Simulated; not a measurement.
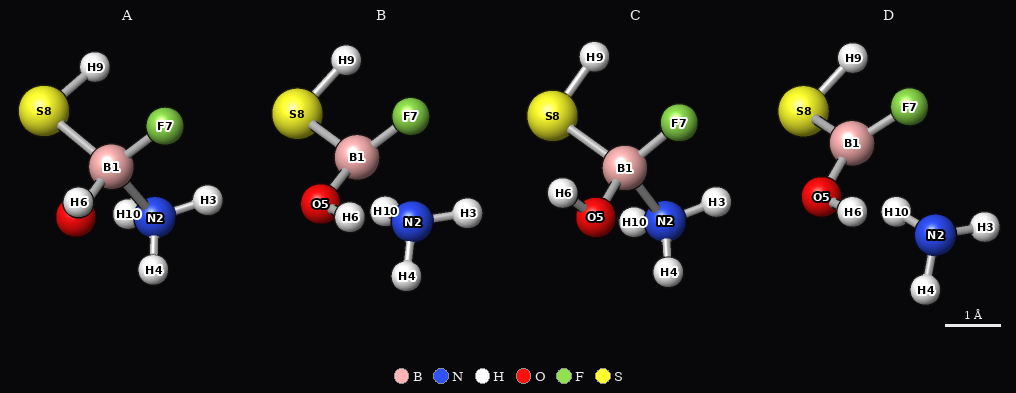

4 geometries from one relaxation of BNH$_{5}$SOF, in shuffled order. Style: ball-and-stick. Shown from a free direction.

The run was meant to prepare an end point of a later path (reaction) calculation, from a guessed geometry; whether the relaxed structure still is that end point isn't judged here.

Level of theory: RKS LDA/def2-SVP. Set-up: no spin polarisation; force threshold 0.03 eV/Å; at most 50 steps.

Put them in the order of the run, from the start to the converged end.

Answer. D, B, A, C. They are steps 0, 3, 9, 18, at +68.6 kJ/mol, +33.8 kJ/mol, +8.55 kJ/mol relative to the last. The energy falls by 68.6 kJ/mol in 16 accepted moves (18 points after the start). The largest force component goes from 0.71 to 0.0088 eV/Å. The line search rejected the trial steps at points 12, 15 of the run, counted from 0. The largest move after the best rigid fit is that of H6, 0.80 Å. Largest moves by element: H 0.80 Å, B 0.76 Å, O 0.67 Å, F 0.63 Å, N 0.40 Å, S 0.21 Å. Among the contacts that change: B1–N2 2.741 → 1.632 Å, B1–O5 1.343 → 1.404 Å, B1–S8 1.866 → 1.922 Å, B1–F7 1.333 → 1.384 Å. New bonds form, among them: B1–N2 (2.74 → 1.63 Å). Among the angles between lasting bonds that change: F7–B1–S8 119.5° → 111.9°, O5–B1–F7 122.4° → 117.1°, H4–N2–H10 106.6° → 111.3°.

Limits of the set-up: the start holds two separate molecules, 2.6 Å apart at their closest, whose relative position is a soft coordinate and is computed without a dispersion correction.

Run time: the LDA/def2-SVP relaxation behind this (10 atoms in its input) needed 17 s on 2 threads of Intel Xeon 6975P-C (Granite Rapids), with a peak memory of 0.19 GiB. Command: `dft run input.yaml --threads 2 --pin off --max-ram 3072MiB --backend cpu --events-out ev --progress --plain --runs-dir out`. The host was shared, so the time is rough. The program was a development build.
